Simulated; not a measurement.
# OsF2: one candidate structure, part 2 of 3

Where does OsF2 go from the start given, cadmium chloride type (R-3m, No. 166)?

DFT PBE, scalar-relativistic, plane waves, PAW.

### Step 3. A loose first relaxation

input.yaml reads:

```yaml
crystal:
  lattice:
    - [1.5058406459, 0.8693975023, 4.5480239641]
    - [-1.5058406459, 0.8693975023, 4.5480239641]
    - [0.0, -1.7387950046, 4.5480239641]
  atoms:
    - { symbol: Os, position: [0.0, 0.0, 0.0] }
    - { symbol: F, position: [0.75, 0.75, 0.75] }
    - { symbol: F, position: [0.25, 0.25, 0.25] }
basis:
  ecutwfc: 420
kpoints:
  mp_grid: { grid: [6, 6, 6] }
hamiltonian:
  xc: pbe
scf:
  occupations: { method: gaussian, width: 0.1 }
  lower_state_search: "off"
output:
  forces: true
  stress: true
  eigenvalues: true
relax:
  adjacent_minimum: "off"
  f_tol: 0.04
  max_steps: 70
  cell: { stress_tol: 0.4 }
```

Started as:

```sh
dft run input.yaml --threads 1 --pin off --max-ram 2560MiB --backend cpu --events-out ev --progress --plain --runs-dir out
```

Output:

```text
Warning: RAYON_NUM_THREADS=1 ignored (pool sized by the plan → 1); use --threads N
basis.fft_grid_basis auto: the FFT boxes are laid along the combinations [[1, 0, -1], [0, 1, -1], [0, 0, 1]] of the cell's own vectors, 3.012, 3.012 and 4.869 Å long. The dense box has 24×24×36 points. Along the cell's own vectors, as sized, it would have 36×36×36, 2.25 times as many. Of the 12 symmetry operations that the crystal satisfies within crystal.symmetry.tolerance (time reversal apart; of a slab, those that keep its plane) the dense box along the cell's own vectors carries 12, and the one as laid loses 8 of those. basis.fft_grid_basis: typed keeps the cell's own vectors: state it where this run's energies or levels are differenced outside the engine with another run's, or held beside a run that keeps those vectors.
Engine: dft, x86_64-unknown-linux-gnu
Pseudopotentials: kind: paw
Pseudopotential: Os, paw, valence charge 16, recommended cutoff 420 eV (normal), Os.paw
Pseudopotential: F, paw, valence charge 7, recommended cutoff 420 eV (normal), F.paw
Functional definition: PBE
  parameter kappa = 0.804
  parameter beta = 0.06672455060314922
  exchange = pbe_x(kappa = kappa, mu = beta*pi^2/3)
  correlation = pbe_c(beta = beta)
Crystal: 3 atoms, lattice volume = 35.725 Å³
Basis set: ecut = 420 eV, 663 PW (Γ), FFT grids on a1−a3, a2−a3, a3, exchange–correlation on 48×48×72 points (8 copies of the dense FFT grid, shifted against one another)
Bands: 19, of which v1, the nominal top of the filled ones, is band 15 counted from 1 (14 counted from 0)
Symmetry: 12 space group operations
Space group: R-3m (ITA 166), of the structure as read, at distance tolerance 3.3e-5 Å
k-points: 32 of 216
Non-local potential: Os, projectors of the file, l = 0: 3, l = 1: 2, l = 2: 2, l = 3: 1
Non-local potential: F, projectors of the file, l = 0: 2, l = 1: 2, l = 2: 1
PAW form: soft (Blöchl's): semilocal exchange-correlation on the pseudo side does not see the compensation charge
PAW one-centre angular grid: Os, 590 points (default); XC on 64 Gauss nodes
PAW one-centre angular grid: F, 110 points (default); XC on 64 Gauss nodes
Initial density: superposition of atomic densities (neutral atoms: chi_scale 0, normalization atom), corrected by the library's trained network
Initial wavefunctions: pseudopotential atomic-orbital guess
Functional: x = pbe(κ = 0.804, μ = 0.2195149727645171), c = pbe(β = 0.06672455060314922)
SCF iter   1: F=—  HF=-12995.535455 eV  |F-HF|=—  |Δ(HF+E_count)|=         —  Δρ=1.44e-2  dr2=7.52e-2  ethr=1.77e-3  ⟨swp⟩=5.8  Hψ=2735  notcnv=0
preconditioner: auto → LDOS  [insulator: Δε(μ)=0.307 eV  Ē_g=13.716 eV  σ=0.100 eV  W_gap=0.83  n_scr=14 (ndim 8)  ℏωp=29.1 eV  f_vac=0.113  D(μ)=0.60/eV (n_scr^D=2)  ε∞_Penn≈5.5  β→1.0]
SCF iter   2: F=—  HF=-12995.588015 eV  |F-HF|=—  |Δ(HF+E_count)|=   5.26e-2  Δρ=2.73e-2  dr2=3.44e-1  ethr=2.51e-4  ⟨swp⟩=2.0  Hψ=1440  notcnv=0  recentre
SCF iter   3: F=—  HF=-12995.520662 eV  |F-HF|=—  |Δ(HF+E_count)|=   6.74e-2  Δρ=5.87e-3  dr2=1.17e-2  ethr=2.51e-4  ⟨swp⟩=2.3  Hψ=1256  notcnv=0
SCF iter   4: F=—  HF=-12995.518605 eV  |F-HF|=—  |Δ(HF+E_count)|=   2.06e-3  Δρ=5.19e-4  dr2=5.55e-5  ethr=3.89e-5  ⟨swp⟩=2.0  Hψ=847  notcnv=0
SCF iter   5: F=—  HF=-12995.518627 eV  |F-HF|=—  |Δ(HF+E_count)|=   2.23e-5  Δρ=1.64e-4  dr2=5.59e-6  ethr=1.85e-7  ⟨swp⟩=2.0  Hψ=922  notcnv=0
SCF iter   6: F=—  HF=-12995.518627 eV  |F-HF|=—  |Δ(HF+E_count)|=   1.04e-7  Δρ=3.84e-5  dr2=4.61e-7  ethr=1.86e-8  ⟨swp⟩=2.1  Hψ=740  notcnv=0
SCF iter   7: F=—  HF=-12995.518627 eV  |F-HF|=—  |Δ(HF+E_count)|=   1.32e-7  Δρ=2.01e-5  dr2=1.74e-7  ethr=3.33e-10  ⟨swp⟩=6.0  Hψ=2582  notcnv=0
SCF iter   8: F=-12995.518627 eV  HF=-12995.518627 eV  |F-HF|=3.44e-10  |Δ(HF+E_count)|=   1.80e-8  Δρ=1.72e-6  dr2=7.09e-10  ethr=3.33e-10  ⟨swp⟩=5.3  Hψ=2271  notcnv=0
SCF 1 converged in 8 iterations: F = -12995.518627 eV  dr2 = 7.09e-10
relax step   1: F+E_penalty+E_count = -12995.51862716 eV  Δ(F+E_penalty+E_count) = +0.000e0 eV  max|allowed force component| = 1.210e0 eV/Å  Δτ_max = 0.0000 Å  P = +24.799 GPa  Ω = 35.725 Å³  (8 SCF iters, dr2 threshold 1.00e-7 eV, accepted)
Crystal: 3 atoms, lattice volume = 40.027 Å³
Basis set: ecut = 420 eV, 783 PW (Γ), FFT grids on a1−a3, a2−a3, a3, exchange–correlation on 48×48×72 points (8 copies of the dense FFT grid, shifted against one another)
Initial density: handed on by an earlier stage of this run
Initial wavefunctions: those handed on with the density
iter 1 solved again at ethr=2.04e-3 eV; its pass at ethr=3.10e-3 eV (dr2=6.12e-1 eV) is discarded
SCF iter   1: F=—  HF=-12995.996272 eV  |F-HF|=—  |Δ(HF+E_count)|=         —  Δρ=2.99e-2  dr2=6.17e-1  ethr=2.04e-3  ⟨swp⟩=1.0  Hψ=3330  notcnv=0
preconditioner: auto → LDOS  [insulator: Δε(μ)=0.122 eV  Ē_g=13.060 eV  σ=0.100 eV  W_gap=0.55  n_scr=14 (ndim 8)  ℏωp=27.5 eV  f_vac=0.181  D(μ)=1.53/eV (n_scr^D=14)  ε∞_Penn≈5.4  β→1.0]
SCF iter   2: F=—  HF=-12995.888196 eV  |F-HF|=—  |Δ(HF+E_count)|=   1.08e-1  Δρ=2.25e-2  dr2=1.16e-1  ethr=2.04e-3  ⟨swp⟩=2.2  Hψ=1046  notcnv=0
SCF iter   3: F=—  HF=-12995.865765 eV  |F-HF|=—  |Δ(HF+E_count)|=   2.24e-2  Δρ=5.85e-3  dr2=1.32e-2  ethr=3.85e-4  ⟨swp⟩=2.5  Hψ=1306  notcnv=0
SCF iter   4: F=—  HF=-12995.862131 eV  |F-HF|=—  |Δ(HF+E_count)|=   3.63e-3  Δρ=1.97e-3  dr2=1.12e-3  ethr=4.40e-5  ⟨swp⟩=2.0  Hψ=1043  notcnv=0
SCF iter   5: F=—  HF=-12995.861998 eV  |F-HF|=—  |Δ(HF+E_count)|=   1.33e-4  Δρ=1.11e-3  dr2=3.09e-4  ethr=3.75e-6  ⟨swp⟩=2.1  Hψ=903  notcnv=0
SCF iter   6: F=—  HF=-12995.861943 eV  |F-HF|=—  |Δ(HF+E_count)|=   5.48e-5  Δρ=2.66e-4  dr2=1.66e-5  ethr=1.03e-6  ⟨swp⟩=2.0  Hψ=746  notcnv=0
SCF iter   7: F=—  HF=-12995.861950 eV  |F-HF|=—  |Δ(HF+E_count)|=   7.33e-6  Δρ=4.24e-5  dr2=4.34e-7  ethr=5.55e-8  ⟨swp⟩=2.5  Hψ=914  notcnv=0
SCF iter   8: F=-12995.861951 eV  HF=-12995.861951 eV  |F-HF|=4.87e-9  |Δ(HF+E_count)|=   2.09e-7  Δρ=5.19e-6  dr2=7.74e-9  ethr=1.00e-9  ⟨swp⟩=5.1  Hψ=2531  notcnv=0
SCF 2 converged in 8 iterations: F = -12995.861951 eV  dr2 = 7.74e-9
relax step   2: F+E_penalty+E_count = -12995.86195051 eV  Δ(F+E_penalty+E_count) = -3.433e-1 eV  max|allowed force component| = 1.039e-1 eV/Å  Δτ_max = 0.0344 Å  P = +3.308 GPa  Ω = 40.027 Å³  energy of the carried Pulay correction = -1.759e-2 eV  (8 SCF iters, dr2 threshold 3.00e-7 eV, accepted)
Crystal: 3 atoms, lattice volume = 42.047 Å³
Basis set: ecut = 420 eV, 843 PW (Γ), FFT grids on a1−a3, a2−a3, a3, exchange–correlation on 48×48×72 points (8 copies of the dense FFT grid, shifted against one another)
iter 1 solved again at ethr=7.62e-4 eV; its pass at ethr=3.10e-3 eV (dr2=2.29e-1 eV) is discarded
SCF iter   1: F=—  HF=-12995.969167 eV  |F-HF|=—  |Δ(HF+E_count)|=         —  Δρ=2.26e-2  dr2=2.31e-1  ethr=7.62e-4  ⟨swp⟩=1.0  Hψ=3298  notcnv=0
preconditioner: auto → LDOS  [insulator: Δε(μ)=0.407 eV  Ē_g=12.772 eV  σ=0.100 eV  W_gap=0.66  n_scr=14 (ndim 8)  ℏωp=26.9 eV  f_vac=0.193  D(μ)=0.60/eV (n_scr^D=2)  ε∞_Penn≈5.4  β→1.0]
SCF iter   2: F=—  HF=-12996.020199 eV  |F-HF|=—  |Δ(HF+E_count)|=   5.10e-2  Δρ=3.13e-2  dr2=4.18e-1  ethr=7.62e-4  ⟨swp⟩=2.7  Hψ=1219  notcnv=0
preconditioner: auto → none  [insulator: Δε(μ)=0.292 eV  Ē_g=12.521 eV  σ=0.100 eV  W_gap=0.92  n_scr=14 (ndim 8)  ℏωp=26.9 eV  f_vac=0.184  D(μ)=0.05/eV (n_scr^D=0)  ε∞_Penn≈5.6  β→0.5]
SCF iter   3: F=—  HF=-12995.911887 eV  |F-HF|=—  |Δ(HF+E_count)|=   1.08e-1  Δρ=6.13e-3  dr2=1.37e-2  ethr=7.62e-4  ⟨swp⟩=2.1  Hψ=1137  notcnv=0
SCF iter   4: F=—  HF=-12995.908790 eV  |F-HF|=—  |Δ(HF+E_count)|=   3.10e-3  Δρ=1.72e-3  dr2=4.73e-4  ethr=4.57e-5  ⟨swp⟩=2.4  Hψ=930  notcnv=0
SCF iter   5: F=—  HF=-12995.908963 eV  |F-HF|=—  |Δ(HF+E_count)|=   1.73e-4  Δρ=3.50e-4  dr2=2.97e-5  ethr=1.58e-6  ⟨swp⟩=2.8  Hψ=1022  notcnv=0
SCF iter   6: F=—  HF=-12995.908991 eV  |F-HF|=—  |Δ(HF+E_count)|=   2.82e-5  Δρ=7.54e-5  dr2=2.69e-6  ethr=9.91e-8  ⟨swp⟩=3.0  Hψ=1085  notcnv=0
SCF iter   7: F=-12995.908991 eV  HF=-12995.908991 eV  |F-HF|=1.19e-7  |Δ(HF+E_count)|=   2.61e-7  Δρ=2.15e-5  dr2=1.84e-7  ethr=1.00e-9  ⟨swp⟩=6.0  Hψ=2731  notcnv=0
SCF 3 converged in 7 iterations: F = -12995.908991 eV  dr2 = 1.84e-7
relax step   3: F+E_penalty+E_count = -12995.90899102 eV  Δ(F+E_penalty+E_count) = -4.704e-2 eV  max|allowed force component| = 4.165e-1 eV/Å  Δτ_max = 0.0567 Å  P = -1.612 GPa  Ω = 42.047 Å³  energy of the carried Pulay correction = -2.519e-2 eV  (7 SCF iters, dr2 threshold 3.00e-7 eV, accepted)
[... from here on, the SCF cycles and remarks between the steps are left out ...]
relax step   4: F+E_penalty+E_count = -12995.91933454 eV  Δ(F+E_penalty+E_count) = -1.034e-2 eV  max|allowed force component| = 2.984e-1 eV/Å  Δτ_max = 0.1430 Å  P = -8.363 GPa  Ω = 45.113 Å³  energy of the carried Pulay correction = -3.599e-2 eV  (7 SCF iters, dr2 threshold 3.00e-7 eV, accepted)
relax step   5: F+E_penalty+E_count = -12995.97152212 eV  Δ(F+E_penalty+E_count) = -5.219e-2 eV  max|allowed force component| = 2.895e-1 eV/Å  Δτ_max = 0.0603 Å  P = -2.369 GPa  Ω = 43.102 Å³  energy of the carried Pulay correction = -2.900e-2 eV  (7 SCF iters, dr2 threshold 3.00e-7 eV, accepted)
relax step   6: F+E_penalty+E_count = -12995.98833326 eV  Δ(F+E_penalty+E_count) = -1.681e-2 eV  max|allowed force component| = 1.410e-1 eV/Å  Δτ_max = 0.0079 Å  P = -0.734 GPa  Ω = 42.211 Å³  energy of the carried Pulay correction = -2.578e-2 eV  (7 SCF iters, dr2 threshold 3.00e-7 eV, accepted)
relax step   7: F+E_penalty+E_count = -12995.99063448 eV  Δ(F+E_penalty+E_count) = -2.301e-3 eV  max|allowed force component| = 5.580e-3 eV/Å  Δτ_max = 0.0263 Å  P = -0.028 GPa  Ω = 42.466 Å³  energy of the carried Pulay correction = -2.671e-2 eV  (6 SCF iters, dr2 threshold 3.00e-7 eV, accepted)
relax step   8: F+E_penalty+E_count = -12996.10938631 eV  Δ(F+E_penalty+E_count) = -1.188e-1 eV  max|allowed force component| = 9.487e-3 eV/Å  Δτ_max = 0.0000 Å  P = +4.149 GPa  Ω = 42.466 Å³  stress off target by 5.39e0 GPa  SCF on the basis re-selected at this cell (its energy is not comparable with the rows above)  (7 SCF iters)
relax step   9: F+E_penalty+E_count = -12996.13079805 eV  Δ(F+E_penalty+E_count) = -2.141e-2 eV  max|allowed force component| = 3.223e-2 eV/Å  Δτ_max = 0.0500 Å  P = +1.615 GPa  Ω = 44.270 Å³  energy of the carried Pulay correction = -8.466e-3 eV  (6 SCF iters, dr2 threshold 3.00e-7 eV, accepted)
relax step  10: F+E_penalty+E_count = -12996.12683824 eV  Δ(F+E_penalty+E_count) = +3.960e-3 eV  max|allowed force component| = 3.360e-3 eV/Å  Δτ_max = 0.0264 Å  P = +0.164 GPa  Ω = 45.730 Å³  energy of the carried Pulay correction = -1.800e-2 eV  (6 SCF iters, dr2 threshold 3.00e-7 eV, accepted)
relax step  11: F+E_penalty+E_count = -12996.14762532 eV  Δ(F+E_penalty+E_count) = -2.079e-2 eV  max|allowed force component| = 3.271e-3 eV/Å  Δτ_max = 0.0000 Å  P = +0.406 GPa  Ω = 45.730 Å³  stress off target by 6.08e-1 GPa  SCF on the basis re-selected at this cell (its energy is not comparable with the rows above)  (6 SCF iters)
relax step  12: F+E_penalty+E_count = -12996.14609798 eV  Δ(F+E_penalty+E_count) = +1.527e-3 eV  max|allowed force component| = 1.936e-3 eV/Å  Δτ_max = 0.0151 Å  P = +0.071 GPa  Ω = 46.557 Å³  energy of the carried Pulay correction = -3.473e-3 eV  (6 SCF iters, dr2 threshold 3.00e-7 eV, accepted)
relax step  13: F+E_penalty+E_count = -12996.14978618 eV  Δ(F+E_penalty+E_count) = -3.688e-3 eV  max|allowed force component| = 1.711e-3 eV/Å  Δτ_max = 0.0000 Å  P = +0.121 GPa  Ω = 46.557 Å³  stress off target by 4.04e-1 GPa  SCF on the basis re-selected at this cell (its energy is not comparable with the rows above)  (5 SCF iters)
relax step  14: F+E_penalty+E_count = -12996.14758716 eV  Δ(F+E_penalty+E_count) = +2.199e-3 eV  max|allowed force component| = 5.197e-4 eV/Å  Δτ_max = 0.0133 Å  P = +0.004 GPa  Ω = 47.344 Å³  energy of the carried Pulay correction = -3.350e-3 eV  (6 SCF iters, dr2 threshold 3.00e-7 eV, accepted)
iter 1 solved again at ethr=2.49e-7 eV; its pass at ethr=3.10e-3 eV (dr2=7.47e-5 eV) is discarded
SCF iter   1: F=—  HF=-12996.150739 eV  |F-HF|=—  |Δ(HF+E_count)|=         —  Δρ=3.20e-4  dr2=4.98e-6  ethr=2.49e-7  ⟨swp⟩=3.2  Hψ=4285  notcnv=0
preconditioner: auto → none  [insulator: Δε(μ)=0.656 eV  Ē_g=12.634 eV  σ=0.100 eV  W_gap=1.00  n_scr=14 (ndim 8)  ℏωp=25.3 eV  f_vac=0.253  D(μ)=0.00/eV (n_scr^D=0)  ε∞_Penn≈5.0]
SCF iter   2: F=—  HF=-12996.151303 eV  |F-HF|=—  |Δ(HF+E_count)|=   5.64e-4  Δρ=1.51e-4  dr2=2.53e-6  ethr=1.66e-8  ⟨swp⟩=2.1  Hψ=960  notcnv=0
SCF iter   3: F=—  HF=-12996.151459 eV  |F-HF|=—  |Δ(HF+E_count)|=   1.56e-4  Δρ=9.23e-5  dr2=1.33e-6  ethr=8.45e-9  ⟨swp⟩=2.0  Hψ=884  notcnv=0
SCF iter   4: F=—  HF=-12996.151508 eV  |F-HF|=—  |Δ(HF+E_count)|=   4.84e-5  Δρ=1.27e-5  dr2=9.49e-9  ethr=4.44e-9  ⟨swp⟩=2.1  Hψ=890  notcnv=0
SCF iter   5: F=-12996.151509 eV  HF=-12996.151509 eV  |F-HF|=4.91e-8  |Δ(HF+E_count)|=   1.54e-6  Δρ=3.11e-6  dr2=1.12e-9  ethr=6.40e-12  ⟨swp⟩=5.9  Hψ=2575  notcnv=0
SCF 15 converged in 5 iterations: F = -12996.151509 eV  dr2 = 1.12e-9
relax step  15: F+E_penalty+E_count = -12996.15150920 eV  Δ(F+E_penalty+E_count) = -3.922e-3 eV  max|allowed force component| = 1.478e-4 eV/Å  Δτ_max = 0.0000 Å  P = +0.057 GPa  Ω = 47.344 Å³  stress off target by 2.50e-1 GPa  SCF on the basis re-selected at this cell (its energy is not comparable with the rows above)  (5 SCF iters)
basis re-selected at this cell: Δ(F+E_penalty+E_count) = -3.922e-3 eV, ΔP = +0.053 GPa vs the last step (what re-selecting the basis moved, of the pressure what is left beyond the Pulay correction that the steps carried, after the strain that the cell walked since its last selection, with what the two solves' SCF thresholds leave and, on support functions, any second-order correction that the steps lacked; it is no measure of the basis error at this ecutwfc). This SCF's stress stands 2.50e-1 GPa from its target on what of the cell is left free (relax.cell.stress_tol is 4.00e-1 GPa) and its largest allowed force component is 1.48e-4 eV/Å (relax.f_tol is 4.00e-2 eV/Å): within both
SCF converged after 5 iterations
Free energy (F): -12996.151509 eV
Harris-Foulkes:  -12996.151509 eV  (|F-HF|=4.91e-8)
Internal energy: -12996.151509 eV  (E = F + TS)
E sigma→0 (E₀):  -12996.151509 eV
Entropy (-TS):   -0.000000 eV (-0.000 meV/atom)
Fermi energy:    8.753399 eV
--- Per-component energies (eV) ---
  E_band       = -391.871842
  E_kinetic    = 979.125606
  E_local      = -3442.516067  (includes V_loc(G=0)·N_el)
  E_nonlocal   = 144.329776
  E_hartree    = 1376.369119
  E_xc         = -422.927450
  E_vxc        = -483.854178  (∫ρ·V_xc dr)
  E_paw        = -9412.823498  (= ΣΔE_a)
  E_vpaw       = -341.698928  (= ΣTr[D̂ρ^β])
  E_aug_tail   = 0.003954  (compensation charges beyond the density's cutoff)
  E_ewald      = -2217.712950
  E_smearing   = -0.000000  (= −TS)
  E_closure    = 0.000000  (closes the sum)
  Σ components = -12996.151509   (vs F -12996.151509, Δ=0.00e0)
--- Forces (eV/Å), atoms counted from 1 ---
  atom   1  Os    -0.00000000     0.00000000     0.00000000
  atom   2  F     -0.00000000    -0.00000000     0.00014781
  atom   3  F      0.00000000     0.00000000    -0.00014781
  max |Σ_I F_I| component: 1.73e-18 eV/Å
--- Stress (GPa, compression-positive) ---
       -0.039801      -0.000000      -0.000000
       -0.000000      -0.039801      -0.000000
       -0.000000      -0.000000       0.250277
  P = ⅓ Tr σ = 0.0569 GPa (0.569 kbar)
--- Band table (eV; the first three rows and the last of 32) ---
  k-point 0: bands = ["-77.3688", "-37.0574", "-37.0574", "-36.4387", "-18.0669", "-17.1466", "-0.8039", "-0.8039", "-0.0210", "1.5504", "1.5504", "2.0447", "7.4472", "7.4472", "7.9119", "9.7437", "10.6735", "10.6735", "14.6624"]
  k-point 1: bands = ["-77.3681", "-37.0867", "-37.0634", "-36.4338", "-17.9338", "-17.2271", "-0.6010", "-0.5943", "-0.0115", "1.1905", "1.3641", "2.0514", "7.5077", "7.6583", "8.2013", "9.9484", "10.4276", "10.5718", "15.3437"]
  k-point 2: bands = ["-77.3666", "-37.1445", "-37.0752", "-36.4239", "-17.6711", "-17.3747", "-0.6534", "-0.1082", "0.0979", "0.9835", "1.1986", "1.9625", "7.5766", "7.9665", "8.1069", "9.3194", "10.4504", "12.1333", "15.9420"]
  k-point 31: bands = ["-77.3688", "-37.0575", "-37.0575", "-36.4390", "-18.0468", "-17.1686", "-0.7912", "-0.7912", "0.2214", "1.5300", "1.5300", "1.6691", "7.4577", "7.4577", "8.4360", "10.3974", "10.6608", "10.6608", "12.0009"]
--- Relaxed structure (11 steps of the walk, 11 accepted, 4 SCFs on fresh bases) ---
  F+E_penalty+E_count = -12996.15150920 eV   max|allowed force component| = 1.478e-4 eV/Å   (the final SCF, on the basis selected at the relaxed cell)
  cell:  # Å, volume = 47.3440 Å³
    - [1.6910452754354643, 0.9763254449845106, 4.779291595868931]
    - [-1.6910452754354643, 0.9763254449845106, 4.779291595868931]
    - [2.1900219604420014e-33, -1.9526508899690205, 4.779291595868931]
  atoms:
    - { symbol: Os, position: [3.390431614393729e-19, 3.3904316143937366e-19, 3.3904316143937347e-19] }
    - { symbol: F, position: [0.7270740390202651, 0.7270740390202651, 0.7270740390202648] }
    - { symbol: F, position: [0.27292596097973526, 0.27292596097973526, 0.2729259609797352] }
```

Wall time 21 s (1 thread of Intel Xeon Platinum 8375C at 2.90GHz (Ice Lake), shared host); peak memory 0.39 GiB.

The steps of the relaxation:

```
step  energy from step 1 (eV/cell)  largest force component (eV/Å)  pressure (GPa)  volume (Å³)
   1                        0.0000                          1.2099           24.80        35.72
   2                       -0.3433                          0.1039            3.31        40.03
   3                       -0.3904                          0.4165           -1.61        42.05
   4                       -0.4007                          0.2984           -8.36        45.11
   5                       -0.4529                          0.2895           -2.37        43.10
   6                       -0.4697                          0.1410           -0.73        42.21
   7                       -0.4720                          0.0056           -0.03        42.47
   8                       -0.5908                          0.0095            4.15        42.47
   9                       -0.6122                          0.0322            1.61        44.27
  10                       -0.6082                          0.0034            0.16        45.73
  11                       -0.6290                          0.0033            0.41        45.73
  12                       -0.6275                          0.0019            0.07        46.56
  13                       -0.6312                          0.0017            0.12        46.56
  14                       -0.6290                          0.0005            0.00        47.34
  15                       -0.6329                          0.0001            0.06        47.34
```

Step 1 is the start. Steps 8, 11, 13, 15 each repeat the geometry before them on a plane-wave basis chosen anew, so the energy can jump there without any move. The walk judges its steps with a correction for the finite basis (Pulay term) that this column leaves out, so accepted steps can climb here and lower ones be refused.

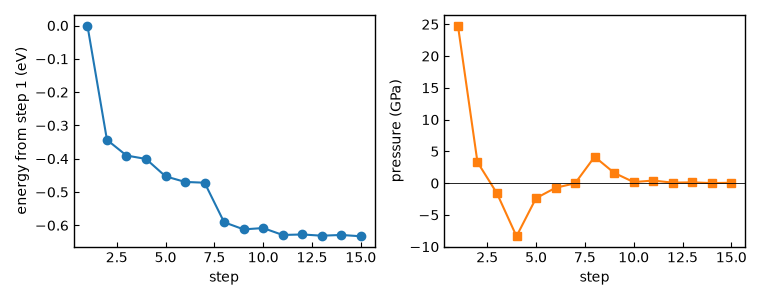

Energy and pressure along the relaxation.

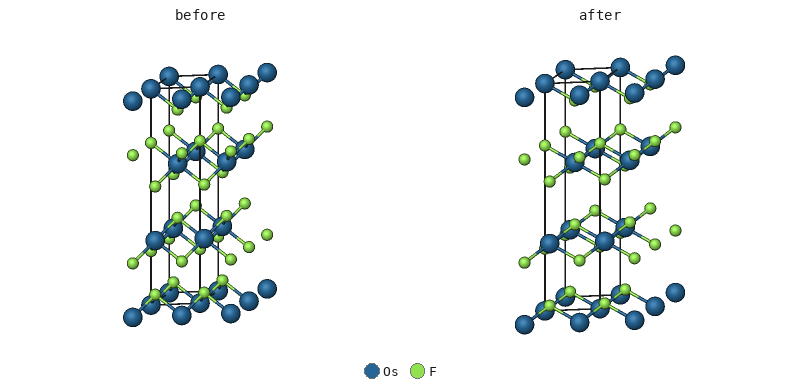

Before and after, at one scale.

Lengths and angles in the start's conventional setting:

|  | before | after | change |
| --- | --- | --- | --- |
| a (Å) | 3.012 | 3.382 | +12.3 % |
| b (Å) | 3.012 | 3.382 | +12.3 % |
| c (Å) | 13.644 | 14.338 | +5.1 % |
| volume (Å³/atom) | 11.91 | 15.78 | +32.5 % |
| shortest distance (Å) | 2.078 | 2.136 | +2.8 % |
| space group (0.01 Å) | R-3m | R-3m | same |

The end holds layers, chains or molecules that no bond joins, and this functional has no dispersion term, so the space between them comes out too large.

The run keeps the 12 symmetry operations of the start, so it could not have lowered the symmetry.

(Part 2 of 3 ends here.)
